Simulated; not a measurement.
**Geometry relaxation of TiSiNH6OF3 (part 1 of 2)**

System: TiSiNH6OF3.
Method: RKS PBE/def2-SVP.

The input holds or restrains some coordinates. It belongs to a series of runs on one base structure; here: pulled along the bonds that form and break, towards end B. Figures and captions count atoms from 1; the log counts them from 0 in places.

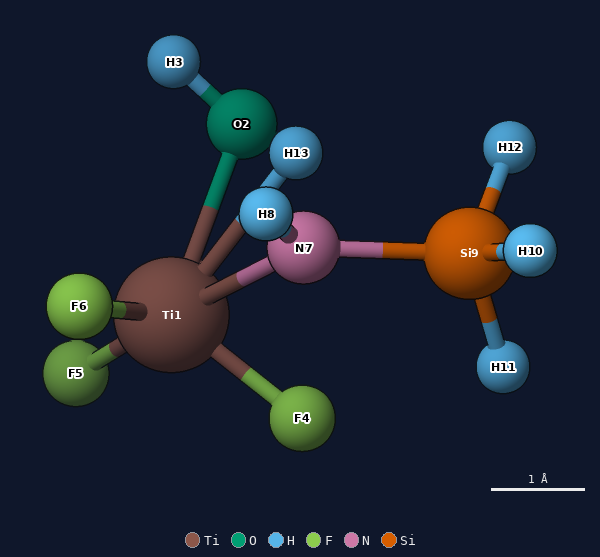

The input geometry (ball-and-stick view, seen at an oblique angle; atoms are numbered from 1 in the order of the input). Sticks mark near contacts.

Key numbers:

- outcome: converged under the restraints of the input
- total energy: −42749.6124 eV
- mean-field energy: −42749.6124 eV
- largest force (length of the vector) at the end, held atoms and coordinates included: 1.830 eV/Å
- hardware: 4 threads of Arm Neoverse V2, 24 GiB of memory available, shared host
- wall time: 46 s (CPU time 2.9 min)
- peak memory: 0.24 GiB

Input file:
```yaml
crystal:
  periodic: [false, false, false]
  atoms:
    - { symbol: Ti, position_ang: [0.0, 0.0, 0.0] }
    - { symbol: O, position_ang: [0.0, 0.0, 2.27] }
    - { symbol: H, position_ang: [-0.9095, -0.2814, 2.6071] }
    - { symbol: F, position_ang: [1.7257, 0.0, -0.6094] }
    - { symbol: F, position_ang: [-0.8619, 1.4933, -0.6094] }
    - { symbol: F, position_ang: [-0.8619, -1.4933, -0.6094] }
    - { symbol: "N", position_ang: [1.2317, -1.8705, 0.7442] }
    - { symbol: H, position_ang: [0.7926, -2.8351, 0.7273] }
    - { symbol: Si, position_ang: [2.9356, -1.6567, 1.3471] }
    - { symbol: H, position_ang: [3.6365, -2.9362, 1.291] }
    - { symbol: H, position_ang: [3.6309, -0.6846, 0.5085] }
    - { symbol: H, position_ang: [2.9082, -1.1776, 2.7259] }
    - { symbol: H, position_ang: [0.7451, -1.1315, 1.8913] }
basis:
  gaussian: { orbitals: def2-SVP }
hamiltonian:
  xc: pbe
relax:
  f_tol: 0.15
  max_steps: 25
  restrain:
    - { distance: [0, 6], at: 2.06, k: 30.0 }
    - { distance: [12, 1], at: 1.01, k: 30.0 }
    - { distance: [0, 1], at: 3.12, k: 30.0 }
    - { distance: [12, 6], at: 2.26, k: 30.0 }
```

Command:
```bash
dft run input.yaml --threads 4 --pin off --max-ram 5120MiB --backend cpu --events-out ev --progress --plain --runs-dir out
```

Log:
```
The last accepted step is kept in [file] (removed where the run ends without a failure and the disk answers)
Engine: dft, aarch64-unknown-linux-gnu
Functional definition: PBE
  parameter kappa = 0.804
  parameter beta = 0.06672455060314922
  exchange = pbe_x(kappa = kappa, mu = beta*pi^2/3)
  correlation = pbe_c(beta = beta)
1683 factors; their error is unknown
mean field evaluation 1: about -42727.2330 eV, gradient 1.0e2 eV
mean field evaluation 2: about -42046.5677 eV, gradient 4.6e2 eV
mean field evaluation 4: about -42636.5662 eV, gradient 2.5e2 eV
mean field evaluation 8: about -42742.1843 eV, gradient 5.2e1 eV
mean field evaluation 16: about -42747.2748 eV, gradient 1.3e-5 eV
mean field -42747.27475859 eV, -1570.9333722345 hartree, gradient 1.3e-5 eV, S^2 0.000000; 2 other end points of the search recorded, 0 dependent functions left out
the calculation of the forces begins
reference -42747.27485162 eV, -1570.9333756535 hartree; 42, 42 occupied and 107, 107 virtual orbitals, 1683 factors
relax step   1: F+E_penalty+E_count = -42747.27475859 eV  Δ(F+E_penalty+E_count) = +0.000e0 eV  max|allowed force component| = 3.377e0 eV/Å  E_restraint = 24.42160435 eV  max|allowed force component, restraints' pulls added| = 2.236e1 eV/Å  Δτ_max = 0.0000 Å  (100 SCF iters, accepted)
  distance Ti 0 - N 6 = 2.3600 Å
  distance H 12 - O 1 = 1.4067 Å
  distance Ti 0 - O 1 = 2.2700 Å
  distance H 12 - N 6 = 1.4487 Å
these checks for a lower state are left out or cut short: starts, cluster_reference, orbital_swaps, neighbouring_geometries, increment
1683 factors; their error is unknown
mean field evaluation 32: about -42746.9781 eV, gradient 4.2e-2 eV
mean field -42746.97808797 eV, -1570.9224697905 hartree, gradient 1.6e-5 eV, S^2 0.000000; 0 other end points of the search recorded, 0 dependent functions left out
[... from here on the field's lines of each further geometry are left out, up to the last ...]
relax step   2: F+E_penalty+E_count = -42746.97808797 eV  Δ(F+E_penalty+E_count) = +2.967e-1 eV  max|allowed force component| = 2.241e0 eV/Å  E_restraint = 10.27100851 eV  max|allowed force component, restraints' pulls added| = 1.494e1 eV/Å  Δτ_max = 0.1949 Å  (48 SCF iters, accepted)
relax step   3: F+E_penalty+E_count = -42747.17022402 eV  Δ(F+E_penalty+E_count) = -1.921e-1 eV  max|allowed force component| = 2.026e0 eV/Å  E_restraint = 2.85045473 eV  max|allowed force component, restraints' pulls added| = 7.693e0 eV/Å  Δτ_max = 0.1948 Å  (43 SCF iters, accepted)
relax step   4: F+E_penalty+E_count = -42747.82778281 eV  Δ(F+E_penalty+E_count) = -6.576e-1 eV  max|allowed force component| = 1.477e0 eV/Å  E_restraint = 0.19107994 eV  max|allowed force component, restraints' pulls added| = 2.739e0 eV/Å  Δτ_max = 0.1928 Å  (42 SCF iters, accepted)
relax step   5: F+E_penalty+E_count = -42748.46538662 eV  Δ(F+E_penalty+E_count) = -6.376e-1 eV  max|allowed force component| = 9.711e-1 eV/Å  E_restraint = 0.02888602 eV  max|allowed force component, restraints' pulls added| = 6.692e-1 eV/Å  Δτ_max = 0.1948 Å  (40 SCF iters, accepted)
relax step   6: F+E_penalty+E_count = -42748.84509378 eV  Δ(F+E_penalty+E_count) = -3.797e-1 eV  max|allowed force component| = 1.117e0 eV/Å  E_restraint = 0.02202439 eV  max|allowed force component, restraints' pulls added| = 1.002e0 eV/Å  Δτ_max = 0.1935 Å  (41 SCF iters, accepted)
relax step   7: F+E_penalty+E_count = -42749.05779436 eV  Δ(F+E_penalty+E_count) = -2.127e-1 eV  max|allowed force component| = 1.188e0 eV/Å  E_restraint = 0.02710923 eV  max|allowed force component, restraints' pulls added| = 1.055e0 eV/Å  Δτ_max = 0.2000 Å  (39 SCF iters, accepted)
relax step   8: F+E_penalty+E_count = -42749.20174199 eV  Δ(F+E_penalty+E_count) = -1.439e-1 eV  max|allowed force component| = 1.115e0 eV/Å  E_restraint = 0.03099208 eV  max|allowed force component, restraints' pulls added| = 9.009e-1 eV/Å  Δτ_max = 0.1949 Å  (40 SCF iters, accepted)
relax step   9: F+E_penalty+E_count = -42749.26335798 eV  Δ(F+E_penalty+E_count) = -6.162e-2 eV  max|allowed force component| = 8.706e-1 eV/Å  E_restraint = 0.03962231 eV  max|allowed force component, restraints' pulls added| = 2.693e-1 eV/Å  Δτ_max = 0.2000 Å  (40 SCF iters, accepted)
relax step  10: F+E_penalty+E_count = -42749.27955949 eV  Δ(F+E_penalty+E_count) = -1.620e-2 eV  max|allowed force component| = 8.317e-1 eV/Å  E_restraint = 0.03927478 eV  max|allowed force component, restraints' pulls added| = 1.608e-1 eV/Å  Δτ_max = 0.1147 Å  (33 SCF iters, accepted)
relax step  11: F+E_penalty+E_count = -42749.29873458 eV  Δ(F+E_penalty+E_count) = -1.918e-2 eV  max|allowed force component| = 1.070e0 eV/Å  E_restraint = 0.03538857 eV  max|allowed force component, restraints' pulls added| = 8.280e-1 eV/Å  Δτ_max = 0.1962 Å  (33 SCF iters, accepted)
relax step  12: F+E_penalty+E_count = -42749.33269377 eV  Δ(F+E_penalty+E_count) = -3.396e-2 eV  max|allowed force component| = 1.210e0 eV/Å  E_restraint = 0.03522102 eV  max|allowed force component, restraints' pulls added| = 1.204e0 eV/Å  Δτ_max = 0.1984 Å  (33 SCF iters, accepted)
relax step  13: F+E_penalty+E_count = -42749.40333839 eV  Δ(F+E_penalty+E_count) = -7.064e-2 eV  max|allowed force component| = 1.071e0 eV/Å  E_restraint = 0.03899755 eV  max|allowed force component, restraints' pulls added| = 8.462e-1 eV/Å  Δτ_max = 0.1938 Å  (38 SCF iters, accepted)
relax step  14: F+E_penalty+E_count = -42749.48631773 eV  Δ(F+E_penalty+E_count) = -8.298e-2 eV  max|allowed force component| = 1.014e0 eV/Å  E_restraint = 0.04653309 eV  max|allowed force component, restraints' pulls added| = 6.012e-1 eV/Å  Δτ_max = 0.1970 Å  (39 SCF iters, accepted)
relax step  15: F+E_penalty+E_count = -42749.54859378 eV  Δ(F+E_penalty+E_count) = -6.228e-2 eV  max|allowed force component| = 1.135e0 eV/Å  E_restraint = 0.05178173 eV  max|allowed force component, restraints' pulls added| = 2.893e-1 eV/Å  Δτ_max = 0.1938 Å  (38 SCF iters, accepted)
relax step  16: F+E_penalty+E_count = -42749.58130586 eV  Δ(F+E_penalty+E_count) = -3.271e-2 eV  max|allowed force component| = 1.185e0 eV/Å  E_restraint = 0.05455067 eV  max|allowed force component, restraints' pulls added| = 3.675e-1 eV/Å  Δτ_max = 0.1930 Å  (38 SCF iters, accepted)
relax step  17: F+E_penalty+E_count = -42749.59726156 eV  Δ(F+E_penalty+E_count) = -1.596e-2 eV  max|allowed force component| = 1.279e0 eV/Å  E_restraint = 0.05498425 eV  max|allowed force component, restraints' pulls added| = 3.504e-1 eV/Å  Δτ_max = 0.2000 Å  (39 SCF iters, accepted)
relax step  18: F+E_penalty+E_count = -42749.59369165 eV  Δ(F+E_penalty+E_count) = +3.570e-3 eV  max|allowed force component| = 1.343e0 eV/Å  E_restraint = 0.05235580 eV  max|allowed force component, restraints' pulls added| = 2.900e-1 eV/Å  Δτ_max = 0.2000 Å  (38 SCF iters, rejected (line search))
relax step  19: F+E_penalty+E_count = -42749.60844290 eV  Δ(F+E_penalty+E_count) = -1.118e-2 eV  max|allowed force component| = 1.393e0 eV/Å  E_restraint = 0.05406164 eV  max|allowed force component, restraints' pulls added| = 2.278e-1 eV/Å  Δτ_max = 0.0972 Å  (34 SCF iters, accepted)
the calculation of the forces begins
reference -42749.61237619 eV, -1571.0192780969 hartree; 42, 42 occupied and 107, 107 virtual orbitals, 1683 factors
relax step  20: F+E_penalty+E_count = -42749.61228052 eV  Δ(F+E_penalty+E_count) = -3.838e-3 eV  max|allowed force component| = 1.162e0 eV/Å  E_restraint = 0.05619362 eV  max|allowed force component, restraints' pulls added| = 1.279e-1 eV/Å  Δτ_max = 0.1000 Å  (33 SCF iters, accepted)
  distance Ti 0 - N 6 = 2.0018 Å
  distance H 12 - O 1 = 0.9938 Å
  distance Ti 0 - O 1 = 3.1100 Å
  distance H 12 - N 6 = 2.2603 Å
1683 factors; their error is unknown
mean field evaluation 192: about -42749.6123 eV, gradient 2.7e-2 eV
```

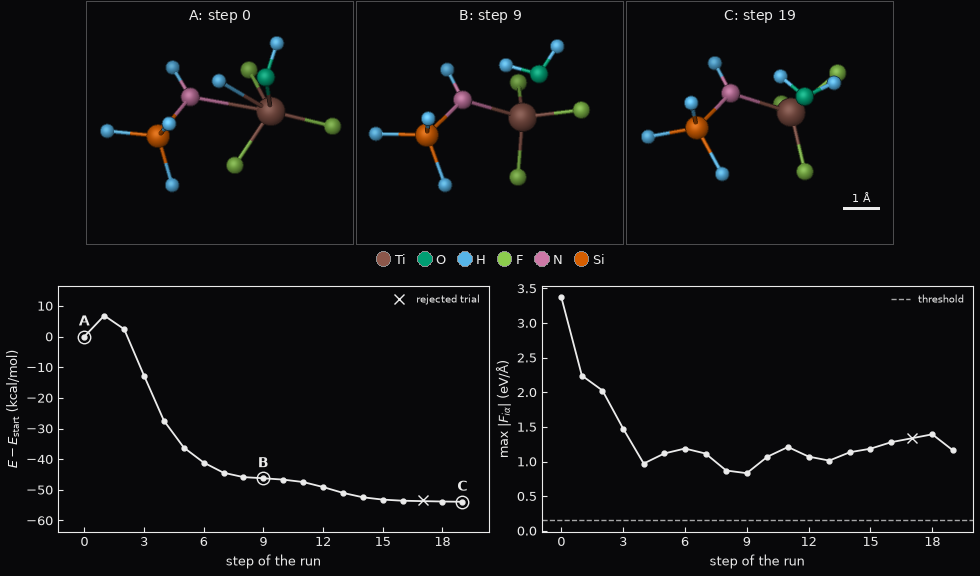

Frames of the restrained relaxation (ball-and-stick view, seen at a tilt) above the curves, on which the letters mark them (the first geometry is step 0 here and step 1 in the log).

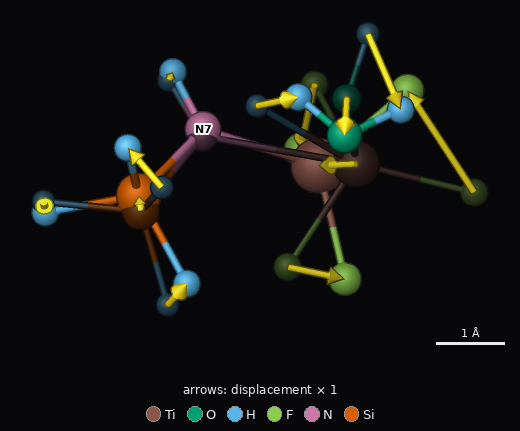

Start (faint) and end (solid) with the displacements as yellow arrows, at true length (ball-and-stick view, seen at a tilt). The two geometries are laid on each other by the best rigid fit. F5 moves most after the best rigid fit: 1.82 Å. Largest moves by element: F 1.82 Å, H 1.25 Å, O 0.76 Å, Ti 0.73 Å, Si 0.24 Å, N 0.11 Å. Among the contacts that change: Ti1–O2 2.270 → 3.110 Å, Ti1–H13 2.326 → 2.812 Å, O2–H13 1.407 → 0.994 Å, Ti1–N7 2.360 → 2.002 Å. New bonds form: O2–H13 (1.41 → 0.99 Å). Bonds break: Ti1–O2 (2.27 → 3.11 Å). Among the angles that change: F5–Ti1–N7 176.6° → 111.4°, F4–Ti1–N7 67.2° → 112.1°, F6–Ti1–N7 72.8° → 106.0°. The energy falls by 53.9 kcal/mol in 19 geometry steps. The largest force component goes from 3.4 to 1.2 eV/Å. The line search rejected the trial step at point 17 (counted from 0) and went back. (Atoms are counted from 1 in the order of the input.)

```
mean field -42749.61228052 eV, -1571.0192745812 hartree, gradient 1.3e-5 eV, S^2 0.000000; 1 other end points of the search recorded, 0 dependent functions left out
the calculation of the forces begins
reference -42749.61237619 eV, -1571.0192780969 hartree; 42, 42 occupied and 107, 107 virtual orbitals, 1683 factors
Total energy: -42749.61237619 eV, -1571.0192780969 hartree
Atom 0 at     0.198884    -0.600916    -0.390645 Å, force     0.884687    -1.105106     1.159548 eV/Å
Atom 1 at     0.572828     0.433661     2.518243 Å, force    -0.088558    -0.612075    -0.352408 eV/Å
Atom 2 at    -0.325784     0.762780     2.322448 Å, force    -0.015013    -0.002933     0.024553 eV/Å
Atom 3 at     1.243361     0.700903    -0.892877 Å, force     0.003677     0.022899     0.006290 eV/Å
Atom 4 at    -1.300214    -0.049024     0.365590 Å, force    -0.015276     0.004426     0.017886 eV/Å
Atom 5 at    -0.328880    -1.482533    -1.805025 Å, force     0.004440     0.027813     0.027445 eV/Å
Atom 6 at     1.152507    -1.930324     0.762872 Å, force    -0.875456     1.161826    -0.970675 eV/Å
Atom 7 at     0.704497    -2.856500     0.820395 Å, force     0.050082    -0.009526    -0.018016 eV/Å
Atom 8 at     2.794804    -1.782429     1.408197 Å, force     0.031242    -0.048803     0.003430 eV/Å
Atom 9 at     3.664562    -2.897508     0.883810 Å, force    -0.006636     0.010997     0.006413 eV/Å
Atom 10 at     3.346935    -0.460477     0.969464 Å, force    -0.019614    -0.013682    -0.016904 eV/Å
Atom 11 at     2.794484    -1.864157     2.912870 Å, force     0.005702     0.004508    -0.002508 eV/Å
Atom 12 at     0.455016    -0.547077     2.408858 Å, force     0.040725     0.559656     0.114944 eV/Å
Dipole moment:    -0.146259    -0.385216     0.088613 e Å
```

Trajectory as extended XYZ (Å, eV, eV/Å), 20 frames, from step=1 to step=20:
```
13
Properties=species:S:1:pos:R:3:forces:R:3 step=1 energy=-42747.27476
Ti    0.0000    0.0000    0.0000    1.5859  -2.7545   0.2968
O     0.0000    0.0000    2.2700   -0.7251  -0.6154  -1.9880
H    -0.9095   -0.2814    2.6071    1.1539   0.2972  -0.4300
F     1.7257    0.0000   -0.6094   -2.1504   1.8107  -0.3070
F    -0.8619    1.4933   -0.6094    0.7688  -1.3922   0.6919
F    -0.8619   -1.4933   -0.6094    0.0955   2.3086   0.2408
N     1.2317   -1.8705    0.7442   -0.5717   0.8244   3.3765
H     0.7926   -2.8351    0.7273    0.4883   1.1204   0.1883
Si    2.9356   -1.6567    1.3471   -1.3607  -0.6220  -0.9540
H     3.6365   -2.9362    1.2910    0.4571  -0.7651   0.0309
H     3.6309   -0.6846    0.5085    0.4817   0.4544  -0.3133
H     2.9082   -1.1776    2.7259    0.1050   0.3157   0.8432
H     0.7451   -1.1315    1.8913   -0.3284  -0.9823  -1.6761
13
Properties=species:S:1:pos:R:3:forces:R:3 step=2 energy=-42746.97809
Ti    0.0473   -0.0730   -0.1404    1.3815  -2.0878   1.3675
O     0.0356   -0.0424    2.4269    0.6254  -1.4382  -2.2191
H    -0.9130   -0.2842    2.6102    0.7874  -0.2019  -0.0708
F     1.7342    0.0230   -0.6314   -0.7708   1.9333  -1.0521
F    -0.8488    1.4697   -0.6004    0.7980  -1.4448   0.5910
F    -0.8766   -1.4940   -0.6227   -0.6154   1.1188  -0.4792
N     1.2399   -1.8702    0.6332   -0.1929   0.4768   2.2414
H     0.7958   -2.8245    0.7261    0.3458   0.9560   0.0849
Si    2.9183   -1.6625    1.3343   -1.4727  -0.4832  -0.9592
H     3.6404   -2.9437    1.2913    0.3120  -0.5958   0.0468
H     3.6360   -0.6811    0.5063    0.3732   0.3363  -0.1776
H     2.9079   -1.1755    2.7309    0.0148   0.1820   0.5481
H     0.6560   -1.0153    2.0199   -1.5861   1.2483   0.0783
13
Properties=species:S:1:pos:R:3:forces:R:3 step=3 energy=-42747.17022
Ti    0.0978   -0.1487   -0.2476    0.4770  -0.6292   2.0256
O     0.0600   -0.0738    2.5459    0.2269  -0.7356  -1.5974
H    -0.9059   -0.2926    2.6125    0.7772  -0.2681   0.0042
F     1.7425    0.0535   -0.6575    0.9290   1.9801  -1.5753
F    -0.8329    1.4414   -0.5902    0.9556  -1.7283   0.5805
F    -0.8945   -1.4931   -0.6389   -1.4217  -0.2340  -0.9809
N     1.2488   -1.8718    0.5232   -0.0661   0.1312   1.8943
H     0.7985   -2.8111    0.7260    0.2886   1.0258  -0.0855
Si    2.8964   -1.6681    1.3198   -1.1437  -0.3192  -1.0392
H     3.6427   -2.9502    1.2920    0.1384  -0.4158   0.0525
H     3.6399   -0.6778    0.5053    0.2519   0.2028  -0.0528
H     2.9066   -1.1747    2.7349   -0.1683   0.0499   0.2445
H     0.5731   -0.9066    2.1586   -1.2449   0.9403   0.5294
13
Properties=species:S:1:pos:R:3:forces:R:3 step=4 energy=-42747.82778
Ti    0.1707   -0.2469   -0.3200    0.3183  -0.4245   1.4598
O     0.0507   -0.0658    2.6974   -0.9023   0.8327  -0.5819
H    -0.9054   -0.3012    2.6333    0.4532  -0.0125   0.1634
F     1.7887    0.1527   -0.7835    0.3483   1.0669  -1.1195
F    -0.7782    1.3355   -0.5496    0.8272  -1.4768   0.5482
F    -0.9521   -1.5085   -0.7278   -0.6924  -0.0173  -0.7776
N     1.2393   -1.8488    0.4854    0.2877   0.8270   1.3800
H     0.8011   -2.7594    0.7228   -0.1532   0.3242  -0.0893
Si    2.8759   -1.6774    1.2840   -0.5409   0.0014  -0.5676
H     3.6368   -2.9679    1.2919   -0.0796  -0.2200  -0.0345
H     3.6508   -0.6702    0.5032    0.0976   0.0579  -0.0416
H     2.8847   -1.1835    2.7220   -0.2644  -0.0790  -0.1033
H     0.5100   -0.8322    2.3250    0.3003  -0.8800  -0.2362
```
